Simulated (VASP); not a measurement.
# Band-edge properties of BiSb

The runs below take BiSb at its given cell and follow the band edges through several levels. The cell is generated by rule, not measured, and may not be a known phase.

Calculated with VASP 6.6.1; PBE; plane waves and PAW (Sb, Bi_d), in the first sound run; inputs show where later runs differ.

The structure was built from a prototype and need not be the compound's stable phase.

**1. The structure**

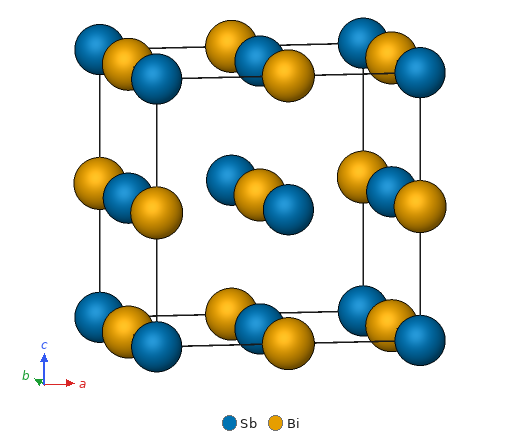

The cell as given, slightly off an axis (antimony blue, bismuth orange). This picture shows the conventional cell, with its axes. Some periodic images of atoms are drawn too.

Coordinates:

```xyz
2
Lattice="0.0000 3.1500 3.1500 3.1500 0.0000 3.1500 3.1500 3.1500 0.0000" Properties=species:S:1:pos:R:3 pbc="T T T"
Sb    0.0000    0.0000    0.0000
Bi    3.1500    3.1500    3.1500
```

**2. Relaxation of the atoms**

The cell is kept as given; the atoms are relaxed first, so that no residual force shifts the band edges.

INCAR reads:

```
SYSTEM = BiSb
PREC = Accurate
ENCUT = 400
EDIFF = 1E-06
NELM = 100
ISMEAR = 0
SIGMA = 0.02
LREAL = .FALSE.
ALGO = Normal
GGA = PE
NBANDS = 16
LORBIT = 11
LWAVE = .FALSE.
LCHARG = .FALSE.
KPAR = 4
IBRION = 2
NSW = 40
ISIF = 2
EDIFFG = -0.005
```

POSCAR reads:

```
BiSb
1.0
    0.0000000000      3.1500000000      3.1500000000
    3.1500000000      0.0000000000      3.1500000000
    3.1500000000      3.1500000000      0.0000000000
Sb Bi
1 1
Direct
    0.0000000000      0.0000000000      0.0000000000
    0.5000000000      0.5000000000      0.5000000000
```

KPOINTS reads:

```
Automatic mesh
0
Gamma
8 8 8
0 0 0
```

PAW data sets: Sb and Bi_d (PBE family, release 64).

Run with:

```sh
mpirun -np 4 vasp_std
```

The program printed:

```text
[banner, memory and clock lines left out]
running    4 mpi-ranks, on    1 nodes
 distrk:  each k-point on    1 cores,    4 groups
 distr:  one band on    1 cores,    1 groups

 POSCAR found type information on POSCAR SbBi
 POSCAR found :  2 types and       2 ions
 LDA part: xc-table for (Slater+PW92), standard interpolation
 POSCAR, INCAR and KPOINTS ok, starting setup
 FFT: planning ... GRIDC
 FFT: planning ... GRID_SOFT
 FFT: planning ... GRID
 WAVECAR not read
 entering main loop
       N       E                     dE             d eps       ncg     rms          rms(c)
DAV:   1     0.136565970236E+03    0.13657E+03   -0.86294E+03   928   0.103E+03
DAV:   2     0.646107840666E+00   -0.13592E+03   -0.13396E+03  1064   0.298E+02
DAV:   3    -0.774409113585E+01   -0.83902E+01   -0.83738E+01  1208   0.828E+01
DAV:   4    -0.794372752506E+01   -0.19964E+00   -0.19962E+00  1216   0.144E+01
DAV:   5    -0.795148222992E+01   -0.77547E-02   -0.77547E-02  1264   0.234E+00    0.211E+00
DAV:   6    -0.791677395028E+01    0.34708E-01   -0.14880E-01  1208   0.250E+00    0.117E+00
DAV:   7    -0.791947212825E+01   -0.26982E-02   -0.17248E-02  1200   0.761E-01    0.654E-01
DAV:   8    -0.792055636230E+01   -0.10842E-02   -0.28519E-03  1080   0.410E-01    0.111E-01
DAV:   9    -0.792045763464E+01    0.98728E-04   -0.36082E-04  1160   0.135E-01    0.409E-02
DAV:  10    -0.792046241725E+01   -0.47826E-05   -0.50912E-05  1184   0.379E-02    0.140E-02
DAV:  11    -0.792046377806E+01   -0.13608E-05   -0.23566E-06  1112   0.855E-03    0.414E-03
DAV:  12    -0.792046398688E+01   -0.20881E-06   -0.33005E-07   752   0.403E-03
   1 F= -.79204640E+01 E0= -.79203624E+01  d E =-.792046E+01
 curvature:   0.00 expect dE= 0.000E+00 dE for cont linesearch  0.000E+00
 trial: gam= 0.00000 g(F)=  0.414E-59 g(S)=  0.000E+00 ort = 0.000E+00 (trialstep = 0.100E+01)
 search vector abs. value=  0.100E-09
 reached required accuracy - stopping structural energy minimisation
```

It took 4 s on 4 MPI ranks of Intel Xeon 6975P-C (Granite Rapids), shared host; peak memory 0.64 GiB; 14 s of CPU time.

The logs omit lines about the potential files and the build; timing stands in the text.

From OUTCAR (step 2):

```text
ion  position               nearest neighbor table
   1  0.000  0.000  0.000-   2 3.15   2 3.15   2 3.15   2 3.15   2 3.15   2 3.15
   2  0.500  0.500  0.500-   1 3.15   1 3.15   1 3.15   1 3.15   1 3.15   1 3.15

  LATTYP: Found a face centered cubic cell.
 ALAT       =     6.3000000000

 Subroutine GETGRP returns: Found 48 space group operations
 (whereof 48 operations were pure point group operations)

The static configuration has the point symmetry O_h .

 Found     29 irreducible k-points:

   k-points           NKPTS =     29   k-points in BZ     NKDIM =     29   number of bands    NBANDS=     16

   dimension x,y,z NGX =    30 NGY =   30 NGZ =   30
   dimension x,y,z NGXF=    60 NGYF=   60 NGZF=   60

   ENCUT  =  400.0 eV  29.40 Ry    5.42 a.u.   7.26  7.26  7.26*2*pi/ulx,y,z

   NELECT =      20.0000    total number of electrons

 k-points in reciprocal lattice and weights: Automatic mesh
   0.00000000  0.00000000  0.00000000       0.002
   0.12500000  0.00000000  0.00000000       0.016
   0.25000000  0.00000000  0.00000000       0.016
   0.37500000  0.00000000  0.00000000       0.016
   0.50000000  0.00000000  0.00000000       0.008
   0.12500000  0.12500000  0.00000000       0.012
   0.25000000  0.12500000  0.00000000       0.047
   0.37500000  0.12500000  0.00000000       0.047
   0.50000000  0.12500000  0.00000000       0.047
[...]
-0.37500000  0.50000000  0.12500000       0.023
  -0.25000000  0.50000000  0.25000000       0.012

 average (electrostatic) potential at core
       1 -85.5154       2-103.9715

 E-fermi :   7.1160

 k-point     1 :       0.0000    0.0000    0.0000
  band No.  band energies     occupation
    ...
      6      -5.8700      2.00000
      7       1.3564      2.00000
      8       5.6378      2.00000
      9       5.6378      2.00000
     10       5.6378      2.00000
     11      10.4493      0.00000
     12      10.4493      0.00000
     13      10.4493      0.00000
     14      12.2781      0.00000
     15      12.2781      0.00000
    ...

 k-point     2 :       0.1250    0.0000    0.0000
  band No.  band energies     occupation
    ...
      6      -5.7146      2.00000
      7       0.8022      2.00000
      8       5.6851      2.00000
      9       5.6851      2.00000
     10       5.8990      2.00000
     11       9.8162      0.00000
     12       9.8216      0.00000
     13       9.8216      0.00000
     14      12.0382      0.00000
     15      12.5788      0.00000
    ...

 k-point     3 :       0.2500    0.0000    0.0000
  band No.  band energies     occupation
    ...
      6      -5.2598      2.00000
      7      -0.4091      2.00000
      8       5.8549      2.00000
      9       5.8549      2.00000
     10       6.3068      2.00000
     11       8.6843      0.00000
     12       8.6843      0.00000
     13       8.7459      0.00000
     14      12.4615      0.00000
     15      13.4408      0.00000
    ...

  Total        0.9975202      0.9975202      0.9975202      0.0000000      0.0000000      0.0000000
  in kB       25.5664619     25.5664619     25.5664619      0.0000000      0.0000000      0.0000000
  external PRESSURE =      25.5664619 kB  Pullay stress =       0.0000000 kB

  energy-cutoff  :      400.00
  volume of cell :       62.51
      direct lattice vectors                 reciprocal lattice vectors
     0.000000000  3.150000000  3.150000000    -0.158730159  0.158730159  0.158730159
     3.150000000  0.000000000  3.150000000     0.158730159 -0.158730159  0.158730159
     3.150000000  3.150000000  0.000000000     0.158730159  0.158730159 -0.158730159

 POSITION                                       TOTAL-FORCE (eV/Angst)
 -----------------------------------------------------------------------------------
      0.00000      0.00000      0.00000        -0.000000     -0.000000      0.000000
      3.15000      3.15000      3.15000         0.000000      0.000000     -0.000000
 -----------------------------------------------------------------------------------
    total drift:                                0.000000      0.000000      0.000000

  FREE ENERGIE OF THE ION-ELECTRON SYSTEM (eV)
  ---------------------------------------------------
  free  energy   TOTEN  =        -7.9204639869 eV

  energy  without entropy=       -7.9202607209  energy(sigma->0) =       -7.92036235

 reached required accuracy - stopping structural energy minimisation

 total charge
# of ion       s       p       d       tot
------------------------------------------
    1        1.194   1.191   0.026   2.411
    2        1.558   1.268   9.932  12.758
--------------------------------------------------
tot          2.753   2.458   9.959  15.170

[... 3 further parts left out ...]
```

CONTCAR:

```
BiSb
   1.00000000000000
     0.0000000000000000    3.1499999999999999    3.1499999999999999
     3.1499999999999999    0.0000000000000000    3.1499999999999999
     3.1499999999999999    3.1499999999999999    0.0000000000000000
  Sb              Bi
     1     1
Direct
     0.0000000000000000    0.0000000000000000    0.0000000000000000
     0.5000000000000000    0.5000000000000000    0.5000000000000000
```

The k-mesh is coarse for a metal. The run keeps the 48 symmetry operations of its start, so it cannot find a distortion of lower symmetry.

The forces vanish from the start, and no atom moves.

This step gave:

```yaml
scf_cycles: 12
electrons: 20
bands: 16
irreducible_k_points: 29
symmetry_operations: 48
free_energy_toten: -7.920 eV
energy_at_zero_smearing: -7.920 eV
fermi_energy: 7.116 eV
pressure: 2.557 GPa
metallic: yes
```

**3. Bands on a dense mesh**

A dense even mesh and a path are solved together, since either alone can miss a band edge.

Edit INCAR of step 2 so:

```diff
@@ -10,3 +10,3 @@
 GGA = PE
-NBANDS = 16
+NBANDS = 22
 LORBIT = 11
@@ -15,5 +15,2 @@
 KPAR = 4
-IBRION = 2
-NSW = 40
 ISIF = 2
-EDIFFG = -0.005
```

POSCAR is that of step 2.

KPOINTS reads:

```
Automatic mesh
0
Gamma
12 12 12
0 0 0
```

KPOINTS_OPT reads:

```
Line mode
24
Line-mode
Reciprocal
  0.00000000   0.00000000   0.00000000 GAMMA
  0.50000000   0.00000000   0.50000000 X

  0.50000000   0.00000000   0.50000000 X
  0.50000000   0.25000000   0.75000000 W

  0.50000000   0.25000000   0.75000000 W
  0.37500000   0.37500000   0.75000000 K

  0.37500000   0.37500000   0.75000000 K
  0.00000000   0.00000000   0.00000000 GAMMA

  0.00000000   0.00000000   0.00000000 GAMMA
  0.50000000   0.50000000   0.50000000 L

  0.50000000   0.50000000   0.50000000 L
  0.62500000   0.25000000   0.62500000 U

  0.62500000   0.25000000   0.62500000 U
  0.50000000   0.25000000   0.75000000 W

  0.50000000   0.25000000   0.75000000 W
  0.50000000   0.50000000   0.50000000 L

  0.50000000   0.50000000   0.50000000 L
  0.37500000   0.37500000   0.75000000 K

  0.62500000   0.25000000   0.62500000 U
  0.50000000   0.00000000   0.50000000 X
```

Run with:

```sh
mpirun -np 4 vasp_std
```

The program printed:

```text
[... set-up lines as in an earlier step ...]
 entering main loop
       N       E                     dE             d eps       ncg     rms          rms(c)
DAV:   1     0.154166046873E+03    0.15417E+03   -0.81162E+03  3196   0.751E+02
DAV:   2     0.434902384201E+01   -0.14982E+03   -0.14448E+03  3346   0.251E+02
DAV:   3    -0.761998849018E+01   -0.11969E+02   -0.11906E+02  3902   0.733E+01
DAV:   4    -0.794413150793E+01   -0.32414E+00   -0.32401E+00  3724   0.132E+01
DAV:   5    -0.795722152156E+01   -0.13090E-01   -0.13089E-01  4314   0.250E+00    0.211E+00
DAV:   6    -0.792609479146E+01    0.31127E-01   -0.11544E-01  4534   0.180E+00    0.116E+00
DAV:   7    -0.792893737680E+01   -0.28426E-02   -0.14036E-02  3882   0.514E-01    0.655E-01
DAV:   8    -0.793011127196E+01   -0.11739E-02   -0.23122E-03  3690   0.258E-01    0.112E-01
DAV:   9    -0.792999033998E+01    0.12093E-03   -0.36685E-04  3872   0.946E-02    0.383E-02
DAV:  11    -0.792999971014E+01    0.12202E-05   -0.81083E-06  3980   0.157E-02    0.185E-03
DAV:  12    -0.792999966778E+01    0.42361E-07   -0.11016E-06  3042   0.427E-03
   1 F= -.79299997E+01 E0= -.79298558E+01  d E =-.287648E-03
 Start KPOINTS_OPT (optional k-point list driver)
k-point batch [1-72\240]
       N       E                     dE             ncg
DAV:   1     0.128007565833E+04   -0.34263E+05     3216
DAV:   2    -0.951211519715E+04   -0.10792E+05     3360
DAV:   3    -0.103565351951E+05   -0.84442E+03     4040
DAV:   4    -0.103782530880E+05   -0.21718E+02     3902
DAV:   5    -0.103790876873E+05   -0.83460E+00     4190
DAV:   6    -0.103791260810E+05   -0.38394E-01     4378
DAV:   7    -0.103791265708E+05   -0.48980E-03     4438
DAV:   8    -0.103791265833E+05   -0.12490E-04     3428
DAV:   9    -0.103791265843E+05   -0.97120E-06     2704
[...]
k-point batch [217-240\240]
       N       E                     dE             ncg
DAV:   1     0.250610075628E+05   -0.14278E+05     1064
DAV:   2     0.215425672692E+05   -0.35184E+04     1102
DAV:   3     0.212685800757E+05   -0.27399E+03     1402
DAV:   4     0.212617151293E+05   -0.68649E+01     1360
DAV:   5     0.212614250573E+05   -0.29007E+00     1310
DAV:   6     0.212614115713E+05   -0.13486E-01     1504
DAV:   7     0.212614114356E+05   -0.13561E-03     1392
DAV:   8     0.212614114335E+05   -0.21228E-05     1242
DAV:   9     0.212614114334E+05   -0.96617E-07      794
```

Run time: 23 s. Hardware: 4 MPI ranks; peak memory 0.92 GiB; 86 s of CPU time.

OUTCAR, selected parts (step 3):

```text
The static configuration has the point symmetry O_h .

 Found     72 irreducible k-points:

   k-points           NKPTS =     72   k-points in BZ     NKDIM =     72   number of bands    NBANDS=     22

   NELECT =      20.0000    total number of electrons

 E-fermi :   7.1320

 k-point     1 :       0.0000    0.0000    0.0000
  band No.  band energies     occupation
    ...
      6      -5.8661      2.00000
      7       1.3537      2.00000
      8       5.6367      2.00000
      9       5.6367      2.00000
     10       5.6367      2.00000
     11      10.4498      0.00000
     12      10.4498      0.00000
     13      10.4498      0.00000
     14      12.2773      0.00000
     15      12.2773      0.00000
    ...

 k-point     2 :       0.0833    0.0000    0.0000
  band No.  band energies     occupation
    ...
      6      -5.7968      2.00000
      7       1.0929      2.00000
      8       5.6571      2.00000
      9       5.6571      2.00000
     10       5.7663      2.00000
     11      10.1339      0.00000
     12      10.1407      0.00000
     13      10.1407      0.00000
     14      12.1027      0.00000
     15      12.4120      0.00000
    ...

  Total        0.9738481      0.9738481      0.9738481      0.0000000     -0.0000000     -0.0000000
  in kB       24.9597440     24.9597440     24.9597440      0.0000000     -0.0000000     -0.0000000
  external PRESSURE =      24.9597440 kB  Pullay stress =       0.0000000 kB

 POSITION                                       TOTAL-FORCE (eV/Angst)
 -----------------------------------------------------------------------------------
      0.00000      0.00000      0.00000         0.000000     -0.000000     -0.000000
      3.15000      3.15000      3.15000         0.000000      0.000000      0.000000
 -----------------------------------------------------------------------------------
    total drift:                                0.000000      0.000000      0.000000

  FREE ENERGIE OF THE ION-ELECTRON SYSTEM (eV)
  ---------------------------------------------------
  free  energy   TOTEN  =        -7.9299996678 eV

  energy  without entropy=       -7.9297120200  energy(sigma->0) =       -7.92985584

 total charge
# of ion       s       p       d       tot
------------------------------------------
    1        1.198   1.183   0.027   2.409
    2        1.554   1.277   9.932  12.763
--------------------------------------------------
tot          2.752   2.460   9.959  15.171

[... 6 parts as in an earlier step ...]

[... 6 further parts left out ...]
```

This step gave:

| Item | Value |
| --- | --- |
| bands | 22 |
| irreducible k-points | 72 |
| free energy (TOTEN) | -7.930 eV |
| energy at zero smearing | -7.930 eV |
| Fermi energy | 7.132 eV |
| pressure | 2.496 GPa |

Electronic bands along the path, in eV, zero at the Fermi level; # counts the bands kept:

```csv
point,#1,#2,#3,#4,#5,#6,#7,#8
Γ,-5.78,-1.50,-1.50,-1.50,3.32,3.32,3.32,5.15
X,-7.97,-5.39,-3.38,-3.38,2.45,5.33,5.33,7.39
W,-8.88,-4.58,-4.58,0.07,0.41,5.27,5.27,6.26
K,-8.84,-4.96,-2.81,-2.61,3.38,3.58,4.21,6.53
Γ,-5.78,-1.50,-1.50,-1.50,3.32,3.32,3.32,5.15
L,-9.59,-0.37,-0.37,-0.32,-0.32,-0.27,0.26,8.61
U,-8.84,-4.96,-2.81,-2.61,3.38,3.58,4.21,6.53
W,-8.88,-4.58,-4.58,0.07,0.41,5.27,5.27,6.26
L,-9.59,-0.37,-0.37,-0.32,-0.32,-0.27,0.26,8.61
K,-8.84,-4.96,-2.81,-2.61,3.38,3.58,4.21,6.53
jump to U,-8.84,-4.96,-2.81,-2.61,3.38,3.58,4.21,6.53
X,-7.97,-5.39,-3.38,-3.38,2.45,5.33,5.33,7.39
```

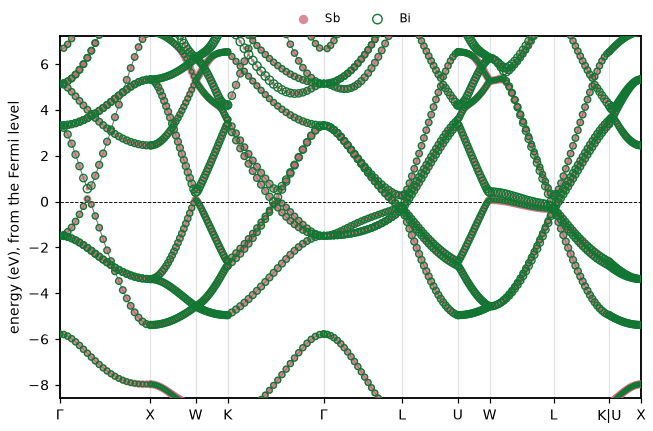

Electronic bands along the path; dots are coloured as in the legend, and their area grows with the weight.

Of the bands kept, 3 cross the Fermi level on this path.

(Continued in part 2 of 3.)

[Lines on the potential files, build, host, timing and source positions are cut from VASP's logs without a mark.]

[Logs are printed without paths, hosts, clocks, repeated set-up lines and the standing remarks that a program may print on its own settings, such as how far it seeks lower states.]

[Hosts, paths, dates, database ids (printed as entryN), source tags and the programs' standing remarks are cut or masked in the printed files.]

[In band tables of VASP the shares of atoms and orbitals are scaled to a sum of 1 inside the atoms' spheres.]
